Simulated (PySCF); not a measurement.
# C3H8Zn: geometry relaxation

- system: C3H8Zn
- method: PBE0-D3(BJ)/def2-SVP geometry optimisation, gas phase (PySCF 2.14.0)

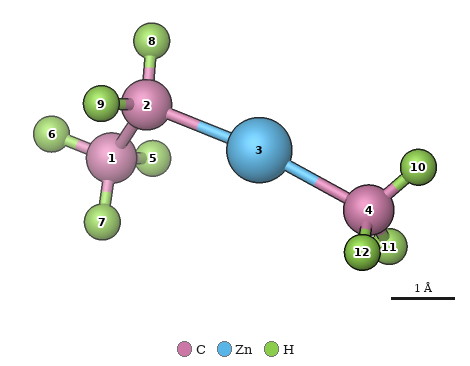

**Figure 1.** The structure as given in the input (ball-and-stick view, seen at a tilt; atoms are numbered from 1 in the order of the input). Sticks mark near contacts.

### Input file
```
{"job": {"xc": "PBE0", "basis": "def2-SVP", "d3": "d3bj", "grid": 2, "kind": "geom"}, "charge": 0, "multiplicity": 1}
C      1.026152    -0.642332    -1.672086
C      0.037290    -1.300356    -0.706659
Zn    -0.564367     0.033818     0.747601
C     -0.957180     1.572857     2.049865
H      0.576114     0.207341    -2.184658
H      1.348680    -1.356045    -2.433843
H      1.916758    -0.291955    -1.151337
H     -0.810133    -1.675269    -1.282749
H      0.516618    -2.176767    -0.267319
H     -1.995532     1.589062     2.367387
H     -0.746424     2.533390     1.586854
H     -0.347976     1.506254     2.946942
```

The first line tells a small driver script what to run in PySCF; the rest is the geometry in Å.

Machine: 1 CPU thread, shared host.

Launched with:
```bash
OMP_NUM_THREADS=1 python <driver script> task.json out
```

### The program's output
```
step   0  E = -1897.77401405  max force = 0.022373
step   1  E = -1897.78058743  max force = 0.003628
step   2  E = -1897.78088994  max force = 0.003042
step   3  E = -1897.78099502  max force = 0.000719
step   4  E = -1897.78102626  max force = 0.000679
step   5  E = -1897.78103965  max force = 0.000724
step   6  E = -1897.78104534  max force = 0.000307
optimisation converged
```

### Trajectory as extended XYZ (Å, eV, eV/Å), 7 frames, from step=0 to step=6
```
12
Properties=species:S:1:pos:R:3:forces:R:3 step=0 energy=-51641.06128
C     1.0261   -0.6423   -1.6721   -0.4174  -0.2860   0.4073
C     0.0373   -1.3004   -0.7067   -0.0175   1.0575   0.5551
Zn   -0.5644    0.0338    0.7476    0.1742   0.1974  -0.1080
C    -0.9572    1.5729    2.0499    0.2172  -1.1504  -0.8750
H     0.5761    0.2073   -2.1847   -0.0664   0.3616  -0.2478
H     1.3487   -1.3560   -2.4338    0.1925  -0.1590  -0.3349
H     1.9168   -0.2920   -1.1513    0.3888   0.1955   0.1016
H    -0.8101   -1.6753   -1.2828   -0.4672  -0.1193  -0.0442
H     0.5166   -2.1768   -0.2673    0.0575  -0.3176   0.3587
H    -1.9955    1.5891    2.3674   -0.5605  -0.0720   0.1054
H    -0.7464    2.5334    1.5869    0.1391   0.4180  -0.3318
H    -0.3480    1.5063    2.9469    0.3598  -0.1257   0.4135
12
Properties=species:S:1:pos:R:3:forces:R:3 step=1 energy=-51641.24015
C     1.0255   -0.6425   -1.6711   -0.0635  -0.0838   0.0422
C     0.0316   -1.2121   -0.6526    0.1762   0.1865  -0.1199
Zn   -0.4793    0.1263    0.6953   -0.1049  -0.1026   0.0692
C    -0.9545    1.4978    2.0079    0.0970   0.0156  -0.1153
H     0.6037    0.2123   -2.2238    0.0325   0.0306  -0.0251
H     1.3215   -1.3938   -2.4236    0.0276   0.0142  -0.0352
H     1.9530   -0.2930   -1.1898    0.0313   0.0312  -0.0271
H    -0.8584   -1.5824   -1.1915   -0.0597  -0.0176   0.1188
H     0.4863   -2.0940   -0.1676   -0.1047  -0.0052   0.0843
H    -2.0144    1.4646    2.3051   -0.0264  -0.0574  -0.0165
H    -0.7661    2.4996    1.5875   -0.0122   0.0292   0.0030
H    -0.3483    1.4171    2.9243    0.0068  -0.0406   0.0215
12
Properties=species:S:1:pos:R:3:forces:R:3 step=2 energy=-51641.24838
C     1.0295   -0.6440   -1.6770   -0.0646  -0.0980   0.0366
C     0.0346   -1.1973   -0.6481    0.1564   0.1230  -0.1308
Zn   -0.4791    0.1298    0.6960   -0.0458  -0.0446   0.0279
C    -0.9531    1.4928    2.0032    0.0396   0.0611  -0.0166
H     0.6162    0.2108   -2.2375    0.0000   0.0052   0.0057
H     1.3201   -1.4005   -2.4273    0.0023   0.0022  -0.0055
H     1.9635   -0.2942   -1.2070   -0.0028   0.0048   0.0031
H    -0.8681   -1.5675   -1.1650   -0.0263  -0.0073   0.0289
H     0.4715   -2.0779   -0.1450   -0.0254  -0.0081   0.0281
H    -2.0146    1.4447    2.2950   -0.0070  -0.0215  -0.0015
H    -0.7706    2.5000    1.5913   -0.0152  -0.0030   0.0182
H    -0.3496    1.4033    2.9215   -0.0112  -0.0139   0.0059
12
Properties=species:S:1:pos:R:3:forces:R:3 step=3 energy=-51641.25124
C     1.0349   -0.6538   -1.6890   -0.0081  -0.0356  -0.0083
C     0.0431   -1.1814   -0.6502    0.0354   0.0370  -0.0230
Zn   -0.4756    0.1411    0.6961    0.0037   0.0065  -0.0041
C    -0.9566    1.4955    2.0089    0.0005   0.0221   0.0138
H     0.6281    0.1996   -2.2568   -0.0027  -0.0033   0.0070
H     1.3154   -1.4203   -2.4333   -0.0076  -0.0017   0.0078
H     1.9748   -0.3061   -1.2287   -0.0071  -0.0035   0.0035
H    -0.8699   -1.5510   -1.1502   -0.0068  -0.0025  -0.0101
H     0.4667   -2.0607   -0.1328    0.0089  -0.0071   0.0012
H    -2.0192    1.4303    2.2949    0.0012  -0.0011   0.0034
H    -0.7834    2.5098    1.6114   -0.0078  -0.0091   0.0092
H    -0.3581    1.3970    2.9297   -0.0097  -0.0016  -0.0004
12
Properties=species:S:1:pos:R:3:forces:R:3 step=4 energy=-51641.25209
C     1.0397   -0.6628   -1.6998    0.0163  -0.0002  -0.0231
C     0.0498   -1.1691   -0.6521   -0.0279  -0.0018   0.0349
Zn   -0.4702    0.1544    0.6953    0.0227   0.0224  -0.0175
C    -0.9615    1.4990    2.0168   -0.0135  -0.0136   0.0126
H     0.6379    0.1883   -2.2744   -0.0023  -0.0031   0.0033
H     1.3091   -1.4401   -2.4369   -0.0059  -0.0023   0.0061
H     1.9847   -0.3185   -1.2477   -0.0033  -0.0042   0.0022
H    -0.8689   -1.5379   -1.1433    0.0044  -0.0001  -0.0129
H     0.4671   -2.0474   -0.1269    0.0115  -0.0012  -0.0073
H    -2.0247    1.4213    2.2984    0.0021   0.0042   0.0021
H    -0.7957    2.5185    1.6311   -0.0012  -0.0018   0.0001
H    -0.3669    1.3945    2.9393   -0.0027   0.0018  -0.0004
12
Properties=species:S:1:pos:R:3:forces:R:3 step=5 energy=-51641.25245
C     1.0432   -0.6695   -1.7076    0.0161   0.0108  -0.0167
C     0.0541   -1.1598   -0.6524   -0.0361  -0.0141   0.0372
Zn   -0.4640    0.1669    0.6934    0.0209   0.0203  -0.0154
C    -0.9658    1.5008    2.0229   -0.0127  -0.0218   0.0062
H     0.6452    0.1795   -2.2877   -0.0007  -0.0010   0.0002
H     1.3031   -1.4557   -2.4384   -0.0018  -0.0008   0.0015
H     1.9922   -0.3285   -1.2617    0.0001  -0.0023   0.0005
H    -0.8676   -1.5278   -1.1392    0.0057  -0.0004  -0.0056
H     0.4685   -2.0372   -0.1230    0.0050   0.0011  -0.0056
H    -2.0292    1.4144    2.3011    0.0011   0.0032  -0.0002
H    -0.8055    2.5243    1.6460    0.0014   0.0029  -0.0024
H    -0.3738    1.3925    2.9466    0.0012   0.0021   0.0001
12
Properties=species:S:1:pos:R:3:forces:R:3 step=6 energy=-51641.25261
C     1.0455   -0.6735   -1.7124    0.0043   0.0074  -0.0019
C     0.0563   -1.1538   -0.6518   -0.0158  -0.0113   0.0124
Zn   -0.4584    0.1767    0.6911    0.0093   0.0095  -0.0065
C    -0.9689    1.5014    2.0265   -0.0046  -0.0111   0.0005
H     0.6499    0.1741   -2.2960    0.0004   0.0005  -0.0007
H     1.2990   -1.4656   -2.4389    0.0009   0.0005  -0.0014
H     1.9972   -0.3352   -1.2704    0.0012  -0.0004  -0.0003
H    -0.8668   -1.5213   -1.1364    0.0025  -0.0007   0.0009
H     0.4696   -2.0304   -0.1202   -0.0006   0.0014  -0.0009
H    -2.0325    1.4091    2.3019    0.0000   0.0003  -0.0015
H    -0.8122    2.5277    1.6557    0.0008   0.0029  -0.0008
H    -0.3784    1.3909    2.9510    0.0015   0.0009   0.0003
```

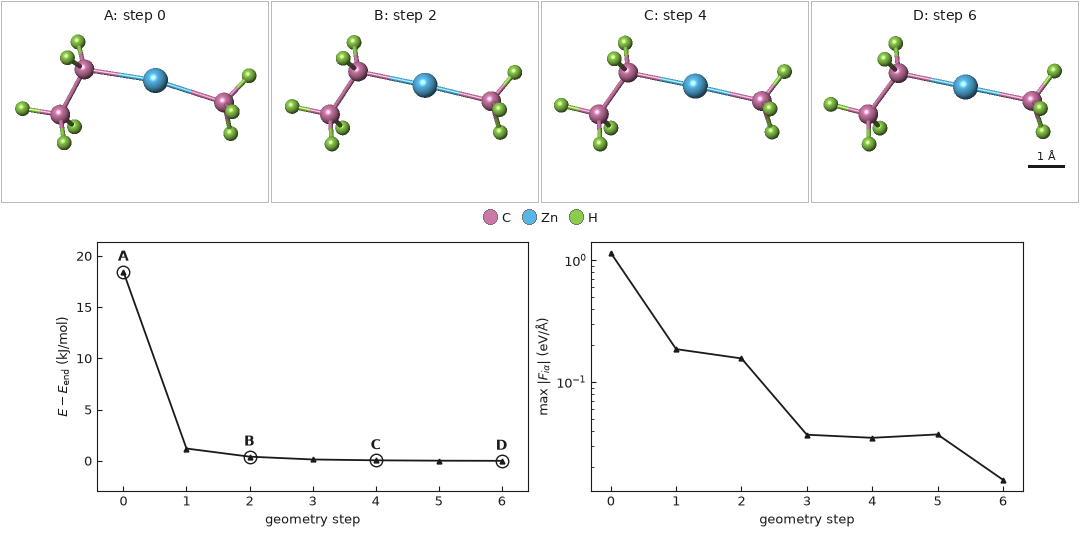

**Figure 2.** Frames of the relaxation (ball-and-stick view, seen at a tilt) above the curves, on which the letters mark them (steps are counted from 0).

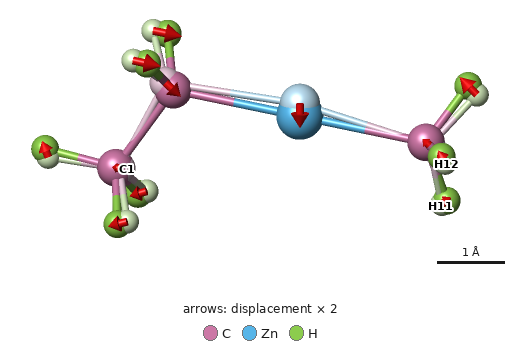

**Figure 3.** Start (faint) and end (solid) with the displacements as red arrows, magnified 2 times (ball-and-stick view, seen at a tilt). The two geometries are laid on each other by the best rigid fit. After 6 geometry steps the energy has fallen by 18.5 kJ/mol. Largest force component: 1.2 eV/Å at the start, 0.016 eV/Å at the end. The atom that moves furthest after the best rigid fit is H8 (0.22 Å). By element the largest moves are H 0.22 Å, Zn 0.19 Å, C 0.16 Å. Among the contacts that change: Zn3–C4 2.054 → 1.949 Å, C2–Zn3 2.063 → 1.959 Å, C2–H8 1.091 → 1.105 Å, C1–H5 1.090 → 1.103 Å. Among the angles that change: C2–Zn3–C4 170.8° → 179.9°, C1–C2–Zn3 110.8° → 115.6°, Zn3–C2–H8 111.6° → 107.9°. (Atoms are counted from 1 in the order of the input.)

### Summary

| quantity | value |
| --- | --- |
| outcome | converged |
| total energy | −1897.781045 hartree |
| dipole moment | 0.12 D |
| point group | C1 |
| wall time | 37 s |
| peak memory | 0.57 GiB |

Hardware: one thread of Arm Neoverse V2. The machine was shared with other jobs.
